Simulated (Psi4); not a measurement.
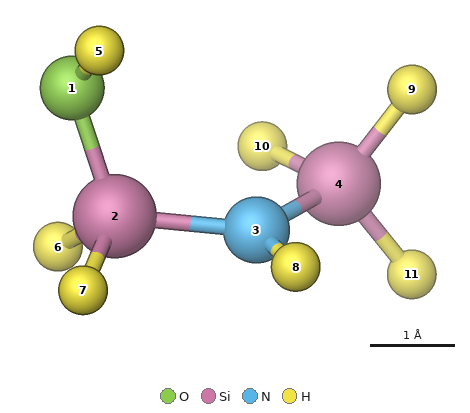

Figure 1. The structure (ball-and-stick view, seen at a tilt; atoms are numbered from 1 in the order of the input). Bond lengths as drawn: H–N 1.01 Å, H–O 0.96 Å, H–Si 1.48 to 1.49 Å, N–Si 1.72 to 1.73 Å and O–Si 1.65 Å.

## Single-point calculation of Si$_{2}$NH$_{7}$O

- system: Si$_{2}$NH$_{7}$O, SMILES O[SiH2]N[SiH3]
- method: HF/def2-TZVP, RHF (Psi4 1.11)

The geometry comes from this level: PBE0-D4/def2-TZVP.

## The input (calc.dat)
```
memory 1.6 GB

molecule system {
  0 1
  O     -0.630600     1.585500    -1.507900
  Si    -0.164500     1.375000     0.056000
  N      0.618600    -0.124300     0.368100
  Si    -0.088300    -1.701900     0.365900
  H      0.048400     1.563500    -2.183600
  H     -1.438400     1.461200     0.801200
  H      0.805000     2.425200     0.469200
  H      1.612400    -0.070400     0.538300
  H      0.373000    -2.532700    -0.780600
  H     -1.557300    -1.513600     0.268200
  H      0.246900    -2.440500     1.613300
  units angstrom
  symmetry c1
}

set {
  basis def2-TZVP
  scf_type df
  damping_percentage 30
}

e_tot, wfn = energy('scf', return_wfn=True)
```

Command:
```bash
psi4 calc.dat calc.out -n 1
```

## What the program printed
```
Psi4 1.11 release

   => Loading Basis Set <=

    Name: DEF2-TZVP
    Role: ORBITAL
    Keyword: BASIS

         ---------------------------------------------------------
                                   SCF
                              RHF Reference
                        1 Threads,   1525 MiB Core
         ---------------------------------------------------------

  ==> Geometry <==

    Molecular point group: c1
    Full point group: C1

    Geometry (in Angstrom), charge = 0, multiplicity = 1:

       Center              X                  Y                   Z               Mass
    ------------   -----------------  -----------------  -----------------  -----------------
         O           -0.540219824551     1.441878680026    -1.438775305990    15.994914619570
         SI          -0.074119824551     1.231378680026     0.125124694010    27.976926534650
         N            0.708980175449    -0.267921319974     0.437224694010    14.003074004430
         SI           0.002080175449    -1.845521319974     0.435024694010    27.976926534650
         H            0.138780175449     1.419878680026    -2.114475305990     1.007825032230
         H           -1.348019824551     1.317578680026     0.870324694010     1.007825032230
         H            0.895380175449     2.281578680026     0.538324694010     1.007825032230
         H            1.702780175449    -0.214021319974     0.607424694010     1.007825032230
         H            0.463380175449    -2.676321319974    -0.711475305990     1.007825032230
         H           -1.466919824551    -1.657221319974     0.337324694010     1.007825032230
         H            0.337280175449    -2.584121319974     1.682424694010     1.007825032230

  Running in c1 symmetry.

  Rotational constants: A =      0.34319  B =      0.07265  C =      0.06583 [cm^-1]
  Rotational constants: A =  10288.46097  B =   2177.88811  C =   1973.44223 [MHz]
  Nuclear repulsion =  228.989309882132147

  Charge       = 0
  Multiplicity = 1
  Electrons    = 50
  Nalpha       = 25
  Nbeta        = 25

  ==> Algorithm <==

  SCF Algorithm Type is DF.
  DIIS enabled.
  MOM disabled.
  Fractional occupation disabled.
  Guess Type is SAD.
  Energy threshold   = 1.00e-06
  Density threshold  = 1.00e-06
  Integral threshold = 1.00e-12

  ==> Primary Basis <==

  Basis Set: DEF2-TZVP
    Blend: DEF2-TZVP
    Number of shells: 76
    Number of basis functions: 178
    Number of Cartesian functions: 198
    Spherical Harmonics?: true
    Max angular momentum: 3

   => Loading Basis Set <=

    Name: (DEF2-TZVP AUX)
    Role: JKFIT
    Keyword: DF_BASIS_SCF

  ==> Integral Setup <==

  DFHelper Memory: AOs need 0.129 GiB; user supplied 1.118 GiB.
  SCF_SUBTYPE=INCORE selected. In-core MEM_DF algorithm will be used.
  Using in-core AOs.

  ==> MemDFJK: Density-Fitted J/K Matrices <==

    J tasked:                   Yes
    K tasked:                   Yes
    wK tasked:                   No
    Memory [MiB]:              1144
    Algorithm:                 Core
    Schwarz Cutoff:           1E-12
    Mask sparsity (%):       4.5828
    Fitting Condition:        1E-10

   => Auxiliary Basis Set <=

  Basis Set: (DEF2-TZVP AUX)
    Blend: DEF2-UNIVERSAL-JKFIT
    Number of shells: 168
    Number of basis functions: 536
    Number of Cartesian functions: 636
    Spherical Harmonics?: true
    Max angular momentum: 4

  Minimum eigenvalue in the overlap matrix is 1.4546081455E-03.
  Reciprocal condition number of the overlap matrix is 2.2001866523E-04.
    Using symmetric orthogonalization.

  ==> Pre-Iterations <==

  SCF Guess: Superposition of Atomic Densities via on-the-fly atomic UHF (no occupation information).

   -------------------------
    Irrep   Nso     Nmo
   -------------------------
     A        178     178
   -------------------------
    Total     178     178
   -------------------------

  ==> Iterations <==

                           Total Energy        Delta E     RMS |[F,P]|

   @DF-RHF iter SAD:  -710.53016472550394   -7.10530e+02   0.00000e+00
   @DF-RHF iter   1:  -711.25296831538162   -7.22804e-01   3.64570e-03 ADIIS/DIIS
   @DF-RHF iter   2:  -711.38117339117912   -1.28205e-01   2.19662e-03 ADIIS/DIIS/DAMP=30%
   @DF-RHF iter   3:  -710.97996983072460    4.01204e-01   3.96236e-04 ADIIS/DIIS/DAMP=30%
   @DF-RHF iter   4:  -711.37745986696916   -3.97490e-01   4.36106e-04 ADIIS/DIIS/DAMP=30%
   @DF-RHF iter   5:  -711.37729841074884    1.61456e-04   1.42146e-04 ADIIS/DIIS/DAMP=30%
   @DF-RHF iter   6:  -711.41152386835165   -3.42255e-02   6.83071e-05 DIIS/DAMP=30%
   @DF-RHF iter   7:  -711.43049551032846   -1.89716e-02   4.42142e-05 DIIS/DAMP=30%
   @DF-RHF iter   8:  -711.43498214250678   -4.48663e-03   2.68745e-05 DIIS/DAMP=30%
   @DF-RHF iter   9:  -711.43525332370473   -2.71181e-04   9.64644e-06 DIIS/DAMP=30%
   @DF-RHF iter  10:  -711.43807943232639   -2.82611e-03   4.40266e-06 DIIS/DAMP=30%
   @DF-RHF iter  11:  -711.43894305744618   -8.63625e-04   1.48770e-06 DIIS/DAMP=30%
   @DF-RHF iter  12:  -711.43949780173375   -5.54744e-04   6.39365e-07 DIIS/DAMP=30%
   @DF-RHF iter  13:  -711.43970269156102   -2.04890e-04   2.96144e-07 DIIS/DAMP=30%
   @DF-RHF iter  14:  -711.43973932360893   -3.66320e-05   2.40348e-08 DIIS/DAMP=30%
   @DF-RHF iter  15:  -711.43979170498164   -5.23814e-05   4.20646e-08 DIIS/DAMP=30%
   @DF-RHF iter  16:  -711.43979406342692   -2.35845e-06   4.68352e-08 DIIS/DAMP=30%
   @DF-RHF iter  17:  -711.43978109408431    1.29693e-05   5.95716e-08 DIIS/DAMP=30%
   @DF-RHF iter  18:  -711.43981186408939   -3.07700e-05   5.09498e-08 DIIS/DAMP=30%
   @DF-RHF iter  19:  -711.43979375646290    1.81076e-05   3.30400e-08 DIIS/DAMP=30%
   @DF-RHF iter  20:  -711.43979568904217   -1.93258e-06   3.09515e-08 DIIS/DAMP=30%
   @DF-RHF iter  21:  -711.43979317865069    2.51039e-06   2.00331e-08 DIIS/DAMP=30%
   @DF-RHF iter  22:  -711.43979349915185   -3.20501e-07   1.06404e-08 DIIS/DAMP=30%
  Energy and wave function converged.

  ==> Post-Iterations <==

    Orbital Energies [Eh]
    ---------------------

    Doubly Occupied:

       1A    -68.793654     2A    -68.780895     3A    -20.554640
       4A    -15.536981     5A     -6.137780     6A     -6.128591
       7A     -4.245081     8A     -4.245020     9A     -4.244764
      10A     -4.235473    11A     -4.235176    12A     -4.234891
      13A     -1.340647    14A     -1.136807    15A     -0.757059
      16A     -0.726885    17A     -0.659442    18A     -0.605277
      19A     -0.562485    20A     -0.543042    21A     -0.504773
      22A     -0.497488    23A     -0.477913    24A     -0.457855
      25A     -0.408406

    Virtual:

      26A      0.109601    27A      0.131810    28A      0.155335
      29A      0.160947    30A      0.177841    31A      0.183177
      32A      0.190658    33A      0.195511    34A      0.228535
      35A      0.246118    36A      0.280631    37A      0.287271
      38A      0.300163    39A      0.353544    40A      0.357206
      41A      0.364837    42A      0.369509    43A      0.385958
      44A      0.416804    45A      0.430647    46A      0.447518
      47A      0.456955    48A      0.478295    49A      0.500486
      50A      0.529504    51A      0.558183    52A      0.586341
      53A      0.601847    54A      0.616553    55A      0.653807
      56A      0.668320    57A      0.678431    58A      0.711646
      59A      0.726088    60A      0.742709    61A      0.766224
      62A      0.782692    63A      0.800934    64A      0.827705
      65A      0.847785    66A      0.867040    67A      0.913850
      68A      0.967339    69A      1.103028    70A      1.113968
      71A      1.138856    72A      1.165844    73A      1.170148
      74A      1.200361    75A      1.216945    76A      1.233432
      77A      1.251311    78A      1.263585    79A      1.276655
      80A      1.298105    81A      1.302038    82A      1.311713
      83A      1.322856    84A      1.339752    85A      1.386358
      86A      1.399772    87A      1.429819    88A      1.474666
      89A      1.506415    90A      1.511486    91A      1.570708
      92A      1.589687    93A      1.610823    94A      1.640065
      95A      1.683722    96A      1.703168    97A      1.726676
      98A      1.781047    99A      1.823222   100A      1.863409
     101A      1.891208   102A      1.897206   103A      1.975191
     104A      1.985315   105A      1.999197   106A      2.089796
     107A      2.121456   108A      2.132884   109A      2.154607
     110A      2.189824   111A      2.194242   112A      2.230712
     113A      2.269454   114A      2.278039   115A      2.303885
     116A      2.331220   117A      2.347102   118A      2.387629
     119A      2.446713   120A      2.505754   121A      2.547817
     122A      2.575214   123A      2.601098   124A      2.616002
     125A      2.635368   126A      2.681769   127A      2.736737
     128A      2.753794   129A      2.773687   130A      2.804836
     131A      2.887428   132A      2.974031   133A      3.026748
     134A      3.107872   135A      3.118223   136A      3.158463
     137A      3.182257   138A      3.212536   139A      3.240376
     140A      3.329818   141A      3.402561   142A      3.624257
     143A      3.839589   144A      4.234502   145A      4.452706
     146A      4.570649   147A      4.622057   148A      4.653402
     149A      4.687255   150A      4.804314   151A      5.202455
     152A      5.312508   153A      5.341569   154A      5.569334
     155A      5.601599   156A      5.612996   157A      5.622794
     158A      5.668404   159A      5.712631   160A      5.892242
     161A      5.922857   162A      5.936389   163A      6.708354
     164A      6.756001   165A      6.807372   166A      6.851516
     167A      6.912692   168A      6.985973   169A      7.051056
     170A      7.120649   171A      7.188933   172A      7.246943
     173A      7.521523   174A      7.545883   175A     11.686452
     176A     12.092245   177A     33.243521   178A     45.072485

    Final Occupation by Irrep:
              A
    DOCC [    25 ]
    NA   [    25 ]
    NB   [    25 ]

  @DF-RHF Final Energy:  -711.43979349915185

   => Energetics <=

    Nuclear Repulsion Energy =            228.9893098821321473
    One-Electron Energy =               -1440.7561450857604086
    Two-Electron Energy =                 500.3270417044763576
    Total Energy =                       -711.4397934991518468

Computation Completed

Properties will be evaluated at   0.000000,   0.000000,   0.000000 [a0]

Properties computed using the SCF density matrix

 Multipole Moments:

 ------------------------------------------------------------------------------------
     Multipole            Electronic (a.u.)      Nuclear  (a.u.)        Total (a.u.)
 ------------------------------------------------------------------------------------

 L = 1.  Multiply by 2.5417464519 to convert [e a0] to [Debye]
 Dipole X            :          0.2377677            0.6712473            0.9090150
 Dipole Y            :          1.9115559           -1.9862269           -0.0746710
 Dipole Z            :         -1.2377159            1.1382476           -0.0994683
 Magnitude           :                                                    0.9174846

 ------------------------------------------------------------------------------------

	total time  =          2 seconds =       0.03 minutes

    Psi4 run time: 0:00:02.60
```

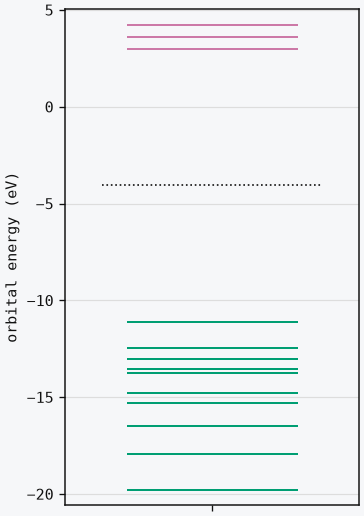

Figure 2. Orbital energies near the frontier; the dotted line parts filled from empty levels, and levels within 0.02 eV of each other stand side by side. Highest filled −11.11 eV, lowest empty 2.98 eV, 14.09 eV apart.

## Summary

- outcome: converged
- total energy: −711.439793 hartree
- basis functions: 178
- HOMO: −11.11 eV
- LUMO: 2.98 eV
- dipole moment: 2.33 D
- hardware: 1 thread of Intel Xeon (Granite Rapids), 16 GiB of memory available, shared host
- wall time: 3.6 s
- peak memory: 0.35 GiB
